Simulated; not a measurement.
# CH6O4Si (SMILES CO[Si](O)(O)O): what the fields show

```xyz
12

C    -0.3690   -1.3567    1.2638
O     0.6059   -0.7611    0.4454
Si    0.2167    0.5169   -0.5487
O     1.6555    0.9997   -1.3730
O    -0.9008    0.0703   -1.6361
O    -0.2670    1.8020    0.3649
H     0.0378   -2.1367    1.8307
H    -1.1936   -1.6991    0.6336
H    -0.8038   -0.5591    2.0067
H     1.4281    1.7386   -1.9406
H    -0.6940   -0.7171   -2.1048
H     0.3613    2.0470    1.0922
```

Theory: SCF PBE, Gaussian basis.

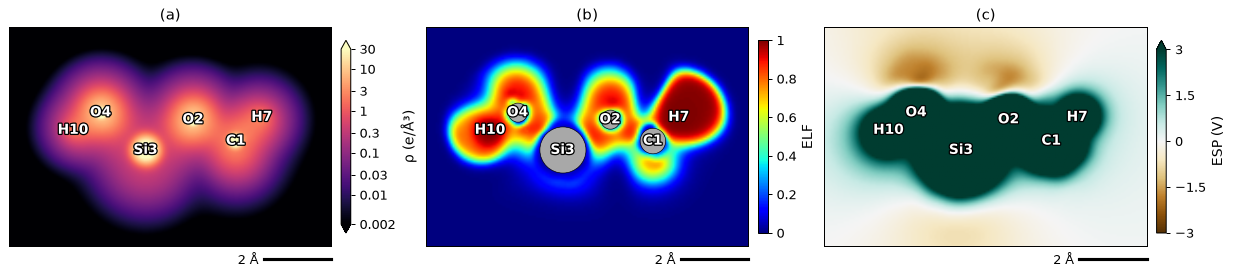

Figure 1. (a) total electron density; (b) electron localisation function; (c) molecular electrostatic potential on the plane of atoms O2, Si3 and O4. Grey discs cover the atomic cores in the ELF map.

> What do the fields say about this system?

The plane passes through C, O, Si and H nuclei. C–O (1.41 Å): ρ at the midpoint is about 2 e/Å³, with its minimum of 1.7 e/Å³ about 0.5 Å from C; the ELF peaks at about 0.85 between the atoms (a shared but strongly polarised pair). O–H (0.96 Å): the density is about 3.7 e/Å³ at the midpoint; the ELF climbs to about 1 towards the hydrogen, as it does in any bond to H (a covalent bond by its length). Si–O (1.67 Å): the density is about 1 e/Å³ at the midpoint; the ELF peaks at about 0.85 between the atoms (a polar covalent bond). Si–O (1.73 Å): ρ is about 0.94 e/Å³ halfway; the ELF peaks at about 0.85 between the atoms: a shared but strongly polarised pair. C–H (1.05 Å): ρ is about 2.2 e/Å³ halfway; the ELF climbs to about 1 towards the hydrogen; a covalent bond by its length. The ELF also peaks beside O2 and O4, away from the bonds: lone-pair regions. In this plane, outside the dense part of the molecule, the potential is most negative (−2.0 V) near O4.

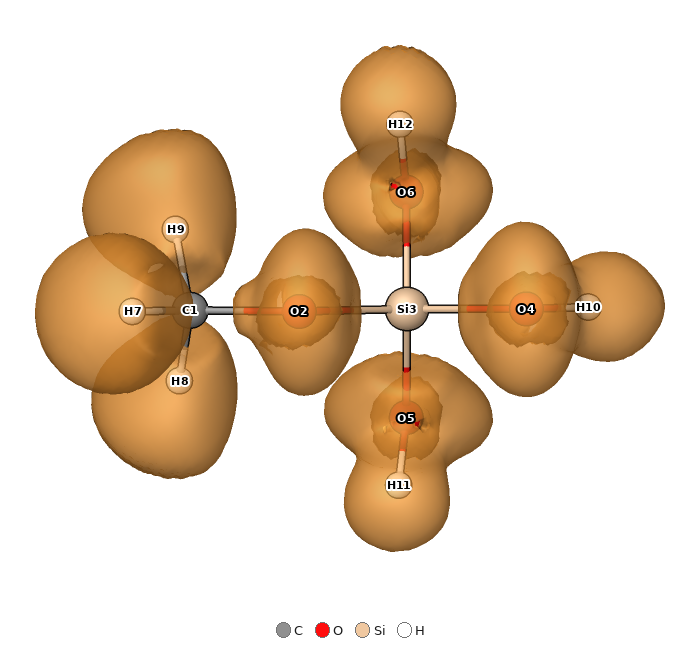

Figure 2. Isosurface of the electron localisation function at 0.75 (orange), seen across its widest extent. Core shells and regions of very low density are left out.

> Describe the localisation domains.

The ELF exceeds this value in one region around a hydrogen nucleus, one region on O in which the atom's valence shell and bonds are merged, one joined region spread over several atoms (C, H), in which their bonds and any lone pairs are merged and three joined regions spread over several atoms (H, O), in which their bonds and any lone pairs are merged. Profiles from the grid: Si–O (1.62 Å): the ELF peaks at about 0.85 between the atoms, as expected for a polar covalent bond.

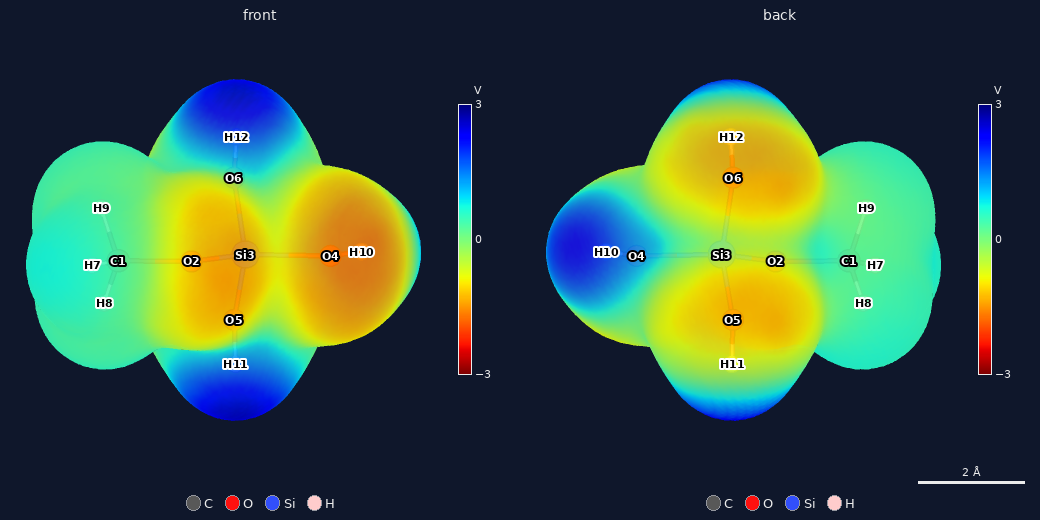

Figure 3. The molecular electrostatic potential painted on the density surface at 0.002 e/bohr³, seen from the front and from behind; the colour scale runs from red (negative) to blue (positive).

> Which sites attract a positive test charge, and which a negative one?

A positive charge is drawn to the negative regions and a negative charge to the positive ones. The most negative region (about −1.6 V) lies over O4, the most positive (about +2.6 V) over H11 and H12. O4 is a likely acceptor of a hydrogen bond.

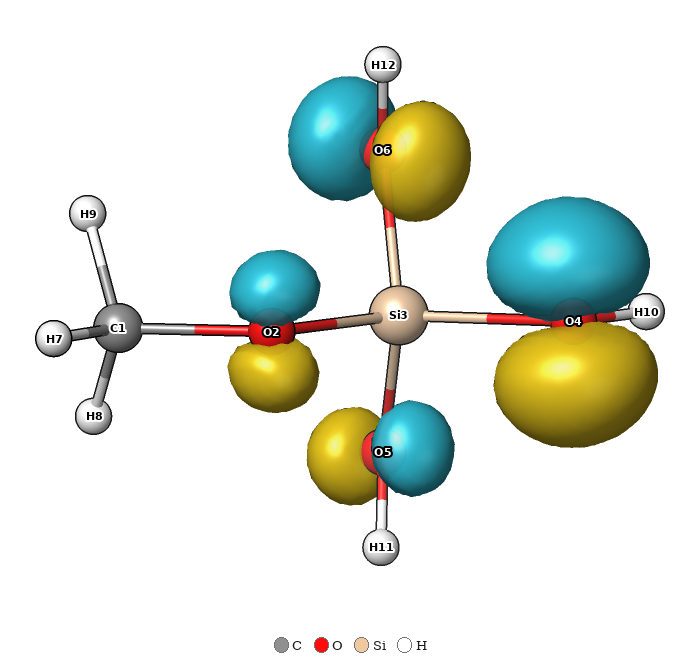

Figure 4. The HOMO−1 at ±0.2 Å⁻³ᐟ² (yellow and cyan are the two phases), seen at a tilt.

> What is the character of this orbital?

It lies mainly on O4 (about 50 %), O6 (about 15 %), O5 (about 10 %) and O2 (about 10 %); largely a combination of lone pairs on O4, O6, O5 and O2. Its energy is −6.59 eV.

The run behind this (12 atoms in its input) took 3.6 s of wall time on one thread of Arm Neoverse V1. The host was shared, and the program was a development build.
